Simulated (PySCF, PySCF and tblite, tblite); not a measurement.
# C8H10: a path driven as ring inversion, and NMR exchange

How fast is ring inversion in C8H10 (`CC1C=CC=CC=C1`), and when do the exchanging lines merge?

Programs: PySCF 2.14.0 with density-fitted response routines of our own, and tblite 0.8.0. All values are computed, except where a source is named. Atoms count from 0 throughout.

### 1 The starting structure

18 atoms, charge 0, multiplicity 1; geometry from: force field or distance geometry start.

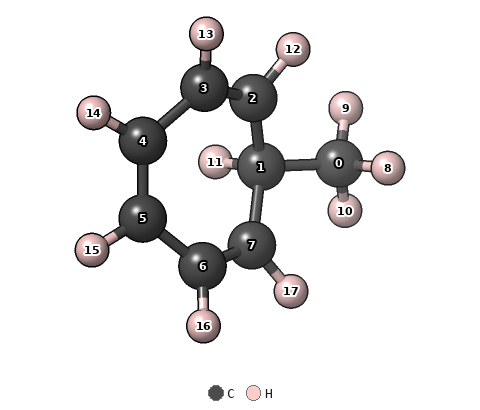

The starting geometry (carbon dark grey, hydrogen pink), atoms numbered.

### 2 GFN2-xTB relaxation, start minimum

Job settings and geometry (Å):

```
{"job": {"xc": "GFN2-xTB", "basis": "xTB", "kind": "relax"}, "charge": 0, "multiplicity": 1}
C     -2.392300    -0.065500     0.136700
C     -0.900800    -0.012100     0.438600
C     -0.307000     1.261200    -0.104700
C      0.972600     1.568000    -0.337100
C      2.107100     0.724700    -0.016000
C      2.139400    -0.612900    -0.002900
C      1.057200    -1.513300    -0.279200
C     -0.241200    -1.278600    -0.059800
H     -2.585300    -0.089600    -0.941200
H     -2.919500     0.812000     0.554600
H     -2.870600    -0.952000     0.578800
H     -0.805200     0.001600     1.543500
H     -1.039900     2.053100    -0.323700
H      1.223700     2.545600    -0.722400
H      3.027600     1.276100     0.181700
H      3.092000    -1.094200     0.232700
H      1.357000    -2.497100    -0.629400
H     -0.923500    -2.120700    -0.261800
```

The run is started by

```
$ OMP_NUM_THREADS=1 python ens_run.py task.json out
```

The driver reads the study from task.json and runs its stages one after another.

The log of the run:

```text
step      E/eV     max force
  0    -602.86006    0.854
  1    -602.89602    0.353
  2    -602.90394    0.319
  3    -602.91672    0.286
  4    -602.93185    0.244
  5    -602.93923    0.239
  6    -602.94846    0.239
  7    -602.95650    0.233
  8    -602.96451    0.176
  9    -602.97048    0.200
 10    -602.97536    0.203
 11    -602.97997    0.189
 12    -602.98453    0.170
 13    -602.98739    0.130
 14    -602.98910    0.108
 15    -602.99066    0.118
 16    -602.99298    0.133
 17    -602.99611    0.154
 18    -603.00000    0.179
 19    -603.00500    0.212
 20    -603.01179    0.216
 21    -603.02072    0.283
 22    -603.03010    0.277
 23    -603.03877    0.265
 24    -603.04690    0.234
 25    -603.05349    0.226
 26    -603.06088    0.246
 27    -603.06914    0.245
 28    -603.07873    0.270
 29    -603.08855    0.270
 30    -603.09277    0.274
 31    -603.10358    0.274
 32    -603.10976    0.278
 33    -603.11667    0.219
 34    -603.12059    0.176
 35    -603.12588    0.164
 36    -603.12911    0.101
 37    -603.13055    0.072
 38    -603.13132    0.057
 39    -603.13184    0.054
 40    -603.13216    0.037
 41    -603.13233    0.029
 42    -603.13242    0.022
 43    -603.13249    0.019
 44    -603.13253    0.015
 45    -603.13255    0.009
 46    -603.13256    0.006
 47    -603.13256    0.005
 48    -603.13257    0.005
 49    -603.13257    0.005
 50    -603.13258    0.005
 51    -603.13258    0.003
 52    -603.13258    0.004
 53    -603.13259    0.004
 54    -603.13259    0.003
```

Gain 0.273 eV; displacement 0.40 Å root mean square.

### 3 Relaxed scan, ring torsion 4 driven

Job settings and geometry (Å):

```
{"job": {"xc": "GFN2-xTB", "basis": "xTB", "coordinate": [["t", [4, 5, 6, 7], 1.0]], "kind": "drive"}, "charge": 0, "multiplicity": 1}
C     -2.371689    -0.057682     0.423381
C     -0.852214    -0.017252     0.350179
C     -0.333956     1.152371    -0.429579
C      0.955694     1.509013    -0.383192
C      1.993489     0.736014     0.236154
C      2.031025    -0.615260     0.258748
C      1.038026    -1.465208    -0.332598
C     -0.269567    -1.182969    -0.388866
H     -2.801303    -0.087328    -0.576290
H     -2.749673     0.824348     0.935989
H     -2.701331    -0.940129     0.967662
H     -0.425589     0.012251     1.361153
H     -1.043052     1.712293    -1.023240
H      1.270721     2.426793    -0.863850
H      2.863393     1.283032     0.578020
H      2.930026    -1.101416     0.617027
H      1.403679    -2.380234    -0.781578
H     -0.946440    -1.802322    -0.960777
```

The log of the run:

```text
point  coordinate     E/eV
  0    -21.300     -603.09735
  1     -8.100     -603.00323
  2      5.200     -602.85399
  3     20.100     -602.74635
  4     34.100     -603.06371
```

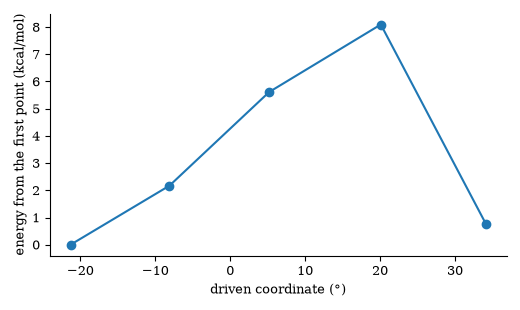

Energy along the scan.

### 4 Nudged elastic band, leg 1

Changed since step 3:

```diff
@@ -1,2 +1,2 @@
-{"job": {"xc": "GFN2-xTB", "basis": "xTB", "coordinate": [["t", [4, 5, 6, 7], 1.0]], "kind": "drive"}, "charge": 0, "multiplicity": 1}
+{"job": {"xc": "GFN2-xTB", "basis": "xTB", "kind": "neb"}, "charge": 0, "multiplicity": 1}
 C     -2.371689    -0.057682     0.423381
```

The log of the run:

```text
image   E - E0 / eV
  0       0.0000
  1       0.0832
  2       0.2490
  3       0.3245
  4       0.2762
  5       0.1589
  6       0.0654
```

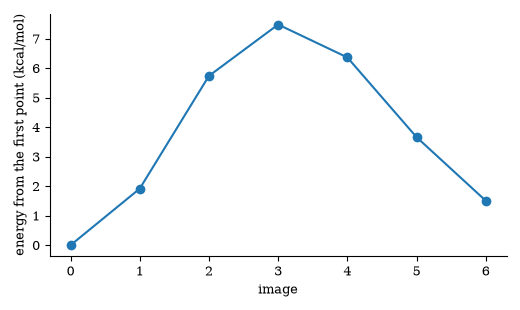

Energy along the band.

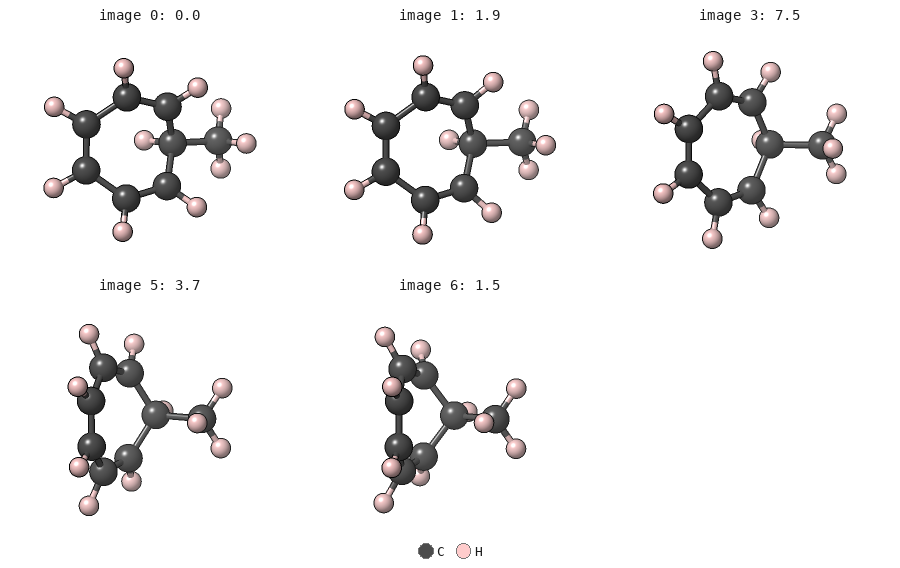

Images along the band, with energies in kcal/mol.

### 5 Saddle search, leg 1

Job settings and geometry (Å):

```
{"job": {"xc": "GFN2-xTB", "basis": "xTB", "kind": "saddle"}, "charge": 0, "multiplicity": 1}
C     -2.304220    -0.068255    -0.221689
C     -0.979456    -0.015974     0.563157
C     -0.295108     1.289122     0.263320
C      0.954994     1.586683    -0.087246
C      2.086846     0.721037    -0.326476
C      2.122583    -0.618153    -0.302546
C      1.038133    -1.534924    -0.034209
C     -0.223356    -1.292953     0.318394
H     -2.112863    -0.065058    -1.292350
H     -2.924156     0.792925     0.020904
H     -2.862081    -0.969183     0.026738
H     -1.250996     0.002538     1.633399
H     -0.976296     2.125646     0.379313
H      1.184472     2.640086    -0.206204
H      3.004970     1.242907    -0.566449
H      3.071356    -1.098146    -0.511060
H      1.319563    -2.577033    -0.135516
H     -0.854386    -2.161266     0.478517
```

The log of the run:

```text
step      E/eV     max force
  0    -602.80805   0.0483
  1    -602.81074   0.0142
  2    -602.81075   0.0014
lowest wavenumbers (cm-1): -75.3 182.0 221.6 261.6 358.9 367.0
```

Point group Cs; 1 imaginary mode, 75i cm⁻¹, carried by C0, C2, C7, C5. Steps downhill from it reached both ends.

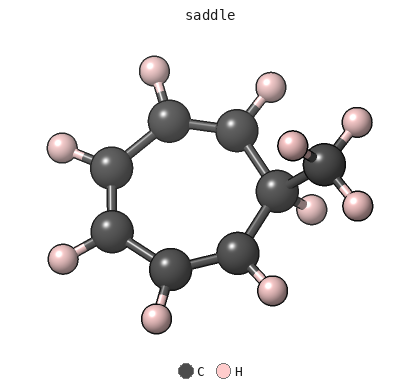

The saddle point.

### 6 Shieldings, start: PBE0/pcSseg-1

Job settings and geometry (Å):

```
{"job": {"kind": "nmr", "xc": "PBE0", "basis": "pcSseg-1", "pop": false}, "charge": 0, "multiplicity": 1}
C     -2.371689    -0.057682     0.423381
C     -0.852214    -0.017252     0.350179
C     -0.333956     1.152371    -0.429579
C      0.955694     1.509013    -0.383192
C      1.993489     0.736014     0.236154
C      2.031025    -0.615260     0.258748
C      1.038026    -1.465208    -0.332598
C     -0.269567    -1.182969    -0.388866
H     -2.801303    -0.087328    -0.576290
H     -2.749673     0.824348     0.935989
H     -2.701331    -0.940129     0.967662
H     -0.425589     0.012251     1.361153
H     -1.043052     1.712293    -1.023240
H      1.270721     2.426793    -0.863850
H      2.863393     1.283032     0.578020
H      2.930026    -1.101416     0.617027
H      1.403679    -2.380234    -0.781578
H     -0.946440    -1.802322    -0.960777
```

The log of the run:

```text
coarse grid: 14888 points
cycle   1  E = -310.3085199976  dE =  1.203e+00  |g| = 4.018e-01  |ddm| = 3.920e+00
cycle   2  E = -310.3098194199  dE = -1.299e-03  |g| = 4.126e-01  |ddm| = 8.623e-01
cycle   3  E = -310.3550364508  dE = -4.522e-02  |g| = 3.469e-02  |ddm| = 4.436e-01
cycle   4  E = -310.3551050634  dE = -6.861e-05  |g| = 2.896e-02  |ddm| = 5.904e-02
cycle   5  E = -310.3553040743  dE = -1.990e-04  |g| = 9.796e-03  |ddm| = 3.429e-02
cycle   6  E = -310.3553292351  dE = -2.516e-05  |g| = 1.987e-03  |ddm| = 1.173e-02
cycle   7  E = -310.3553301718  dE = -9.367e-07  |g| = 1.875e-04  |ddm| = 1.631e-03
final grid: 143384 points
cycle   8  E = -310.4045755109  dE = -5.217e-05  |g| = 7.953e-03  |ddm| = 4.155e-02
cycle   9  E = -310.4045733633  dE =  2.148e-06  |g| = 8.557e-03  |ddm| = 1.672e-02
cycle  10  E = -310.4045924947  dE = -1.913e-05  |g| = 1.064e-03  |ddm| = 9.226e-03
cycle  11  E = -310.4045927369  dE = -2.421e-07  |g| = 4.724e-04  |ddm| = 1.456e-03
cycle  12  E = -310.4045927965  dE = -5.960e-08  |g| = 7.581e-05  |ddm| = 4.840e-04
cycle  13  E = -310.4045927977  dE = -1.199e-09  |g| = 3.017e-05  |ddm| = 9.652e-05
cycle  14  E = -310.4045927979  dE = -2.102e-10  |g| = 3.559e-06  |ddm| = 2.822e-05
converged SCF energy = -310.4045927979

GIAO shielding tensors (ppm)
atom      isotropic    diamagn.    paramagn.     s11        s22        s33       span
  0 C      166.059     245.776     -79.717    151.852    159.890    186.435     34.583
  1 C      149.985     246.089     -96.104    133.651    153.225    163.079     29.429
  2 C       56.619     257.134    -200.515    -16.481     38.023    148.314    164.795
  3 C       57.118     253.936    -196.818    -49.644     60.427    160.572    210.216
  4 C       49.386     254.461    -205.074    -64.692     47.325    165.526    230.219
  5 C       49.401     254.457    -205.056    -64.714     47.383    165.535    230.249
  6 C       57.104     253.930    -196.826    -49.683     60.388    160.608    210.292
  7 C       56.538     257.124    -200.586    -16.522     37.789    148.347    164.869
  8 H       30.336      30.317       0.020     27.260     27.969     35.780      8.520
  9 H       30.190      29.250       0.940     25.217     28.044     37.309     12.092
 10 H       30.190      29.250       0.940     25.219     28.040     37.311     12.092
 11 H       30.800      32.389      -1.589     24.669     29.698     38.035     13.366
 12 H       26.619      33.010      -6.391     21.943     28.261     29.653      7.711
 13 H       25.184      30.369      -5.186     21.907     25.447     28.197      6.290
 14 H       24.572      29.609      -5.037     21.482     25.280     26.955      5.473
 15 H       24.572      29.607      -5.035     21.478     25.280     26.958      5.480
 16 H       25.183      30.370      -5.186     21.906     25.446     28.199      6.293
 17 H       26.613      33.009      -6.396     21.932     28.260     29.646      7.713
```

Run time: 21 s. Hardware: 1 thread of AMD EPYC 7B13, shared host; peak memory 0.85 GiB.

Key values: HOMO -6.55 eV, LUMO -0.75 eV; dipole 0.33 D.

### 7 Shieldings, saddle of leg 1: PBE0/pcSseg-1

Job settings and geometry (Å):

```
{"job": {"kind": "nmr", "xc": "PBE0", "basis": "pcSseg-1", "pop": false}, "charge": 0, "multiplicity": 1}
C     -2.290277    -0.066652    -0.221951
C     -0.976268    -0.016609     0.580158
C     -0.295986     1.290175     0.280160
C      0.946389     1.587834    -0.095522
C      2.079218     0.721559    -0.327536
C      2.115939    -0.617637    -0.304051
C      1.032047    -1.536003    -0.040727
C     -0.225125    -1.293873     0.325496
H     -2.074020    -0.078693    -1.288433
H     -2.907226     0.802448    -0.004045
H     -2.858349    -0.960749     0.025770
H     -1.252188    -0.005442     1.648991
H     -0.978249     2.125392     0.402290
H      1.168054     2.639170    -0.242247
H      3.000740     1.244230    -0.553091
H      3.064913    -1.096625    -0.512032
H      1.311104    -2.578094    -0.150744
H     -0.860717    -2.160431     0.477513
```

The log of the run:

```text
coarse grid: 14888 points
cycle   1  E = -310.2977838953  dE =  1.163e+00  |g| = 3.989e-01  |ddm| = 4.003e+00
cycle   2  E = -310.2995031029  dE = -1.719e-03  |g| = 4.065e-01  |ddm| = 8.730e-01
cycle   3  E = -310.3435541522  dE = -4.405e-02  |g| = 4.026e-02  |ddm| = 4.239e-01
cycle   4  E = -310.3436353291  dE = -8.118e-05  |g| = 3.478e-02  |ddm| = 6.799e-02
cycle   5  E = -310.3439497239  dE = -3.144e-04  |g| = 8.469e-03  |ddm| = 4.011e-02
cycle   6  E = -310.3439684194  dE = -1.870e-05  |g| = 1.313e-03  |ddm| = 9.756e-03
cycle   7  E = -310.3439688171  dE = -3.977e-07  |g| = 2.124e-04  |ddm| = 1.116e-03
final grid: 143384 points
cycle   8  E = -310.3933113286  dE = -3.817e-05  |g| = 7.957e-03  |ddm| = 4.734e-02
cycle   9  E = -310.3933090130  dE =  2.316e-06  |g| = 8.610e-03  |ddm| = 1.640e-02
cycle  10  E = -310.3933285223  dE = -1.951e-05  |g| = 6.953e-04  |ddm| = 8.554e-03
cycle  11  E = -310.3933286035  dE = -8.120e-08  |g| = 4.075e-04  |ddm| = 1.053e-03
cycle  12  E = -310.3933286488  dE = -4.530e-08  |g| = 5.850e-05  |ddm| = 4.198e-04
cycle  13  E = -310.3933286496  dE = -7.308e-10  |g| = 2.230e-05  |ddm| = 7.142e-05
converged SCF energy = -310.3933286496

GIAO shielding tensors (ppm)
atom      isotropic    diamagn.    paramagn.     s11        s22        s33       span
  0 C      155.314     249.285     -93.971    128.596    153.593    183.754     55.158
  1 C      141.159     243.675    -102.516    130.944    138.073    154.460     23.516
  2 C       44.544     256.682    -212.137    -57.591     56.874    134.350    191.942
  3 C       56.215     253.569    -197.354    -50.593     69.770    149.467    200.060
  4 C       50.915     254.319    -203.404    -57.187     63.172    146.761    203.948
  5 C       50.917     254.320    -203.403    -57.187     63.174    146.764    203.951
  6 C       56.212     253.568    -197.356    -50.601     69.768    149.468    200.069
  7 C       44.539     256.678    -212.139    -57.593     56.885    134.325    191.918
  8 H       29.833      30.719      -0.886     27.772     28.618     33.110      5.338
  9 H       30.726      30.227       0.499     27.230     28.612     36.337      9.107
 10 H       30.727      30.228       0.499     27.231     28.615     36.335      9.104
 11 H       27.536      30.486      -2.949     25.586     26.327     30.695      5.110
 12 H       26.665      32.063      -5.397     24.430     25.014     30.552      6.121
 13 H       26.190      30.177      -3.987     24.546     24.992     29.033      4.487
 14 H       26.229      29.255      -3.026     25.002     25.377     28.308      3.306
 15 H       26.229      29.255      -3.026     25.002     25.377     28.308      3.306
 16 H       26.191      30.178      -3.987     24.547     24.992     29.033      4.487
 17 H       26.665      32.064      -5.398     24.431     25.015     30.551      6.121
```

Wall time 20 s (1 thread of AMD EPYC 7B13, shared host); peak memory 0.86 GiB.

In short: HOMO -5.88 eV, LUMO -1.55 eV; dipole 0.55 D.

### 8 Shieldings, end: PBE0/pcSseg-1

Job settings and geometry (Å):

```
{"job": {"kind": "nmr", "xc": "PBE0", "basis": "pcSseg-1", "pop": false}, "charge": 0, "multiplicity": 1}
C     -1.700495    -0.053378    -0.751591
C     -1.097602    -0.018693     0.656989
C     -0.256665     1.201239     0.897476
C      0.832005     1.522778     0.188680
C      1.492669     0.704073    -0.787511
C      1.528802    -0.644538    -0.767939
C      0.911365    -1.468771     0.231590
C     -0.193976    -1.185605     0.930925
H     -0.919933    -0.045328    -1.505316
H     -2.339217     0.814208    -0.902283
H     -2.297080    -0.954283    -0.877158
H     -1.921053    -0.030267     1.377538
H     -0.582872     1.865597     1.687065
H      1.297095     2.484321     0.372693
H      2.100349     1.227435    -1.515293
H      2.164085    -1.155729    -1.480719
H      1.426157    -2.398878     0.442713
H     -0.485726    -1.844037     1.738810
```

The log of the run:

```text
coarse grid: 14888 points
cycle   1  E = -310.3056860697  dE =  1.190e+00  |g| = 4.064e-01  |ddm| = 3.911e+00
cycle   2  E = -310.3020763148  dE =  3.610e-03  |g| = 4.406e-01  |ddm| = 8.719e-01
cycle   3  E = -310.3525477224  dE = -5.047e-02  |g| = 3.897e-02  |ddm| = 4.767e-01
cycle   4  E = -310.3527135199  dE = -1.658e-04  |g| = 2.672e-02  |ddm| = 6.654e-02
cycle   5  E = -310.3528716092  dE = -1.581e-04  |g| = 1.160e-02  |ddm| = 3.431e-02
cycle   6  E = -310.3529073902  dE = -3.578e-05  |g| = 1.933e-03  |ddm| = 1.228e-02
cycle   7  E = -310.3529082745  dE = -8.843e-07  |g| = 2.279e-04  |ddm| = 1.722e-03
final grid: 143384 points
cycle   8  E = -310.4020097793  dE = -4.982e-05  |g| = 8.135e-03  |ddm| = 4.249e-02
cycle   9  E = -310.4020056503  dE =  4.129e-06  |g| = 9.204e-03  |ddm| = 1.806e-02
cycle  10  E = -310.4020275677  dE = -2.192e-05  |g| = 8.943e-04  |ddm| = 1.010e-02
cycle  11  E = -310.4020277040  dE = -1.363e-07  |g| = 4.922e-04  |ddm| = 1.260e-03
cycle  12  E = -310.4020277700  dE = -6.596e-08  |g| = 7.872e-05  |ddm| = 5.367e-04
cycle  13  E = -310.4020277714  dE = -1.461e-09  |g| = 2.789e-05  |ddm| = 9.948e-05
cycle  14  E = -310.4020277716  dE = -1.787e-10  |g| = 3.832e-06  |ddm| = 2.822e-05
converged SCF energy = -310.4020277716

GIAO shielding tensors (ppm)
atom      isotropic    diamagn.    paramagn.     s11        s22        s33       span
  0 C      177.352     246.083     -68.731    147.811    187.789    196.456     48.645
  1 C      149.805     247.267     -97.462    138.211    154.389    156.814     18.602
  2 C       55.147     255.950    -200.803    -20.552     21.985    164.008    184.560
  3 C       55.693     253.707    -198.014    -53.799     61.191    159.687    213.486
  4 C       48.912     254.281    -205.370    -67.721     49.767    164.689    232.410
  5 C       48.930     254.283    -205.353    -67.711     49.827    164.675    232.386
  6 C       55.681     253.704    -198.023    -53.827     61.169    159.701    213.528
  7 C       55.129     255.941    -200.812    -20.524     21.942    163.968    184.491
  8 H       30.563      30.302       0.261     22.697     33.509     35.484     12.787
  9 H       31.567      29.759       1.808     26.735     28.569     39.398     12.662
 10 H       31.565      29.756       1.809     26.733     28.553     39.409     12.676
 11 H       28.506      32.333      -3.827     25.210     25.770     34.538      9.328
 12 H       25.962      31.475      -5.513     20.741     26.961     30.185      9.444
 13 H       25.111      29.766      -4.655     21.995     25.390     27.949      5.954
 14 H       24.728      30.031      -5.303     21.485     25.431     27.267      5.781
 15 H       24.727      30.030      -5.304     21.484     25.430     27.266      5.783
 16 H       25.111      29.768      -4.657     21.994     25.388     27.952      5.958
 17 H       25.960      31.474      -5.514     20.738     26.961     30.180      9.442
```

Wall time 22 s (1 thread of AMD EPYC 7B13, shared host); peak memory 0.87 GiB.

This run: HOMO -6.41 eV, LUMO -0.93 eV; dipole 0.32 D.

[end of part 1 of 2]
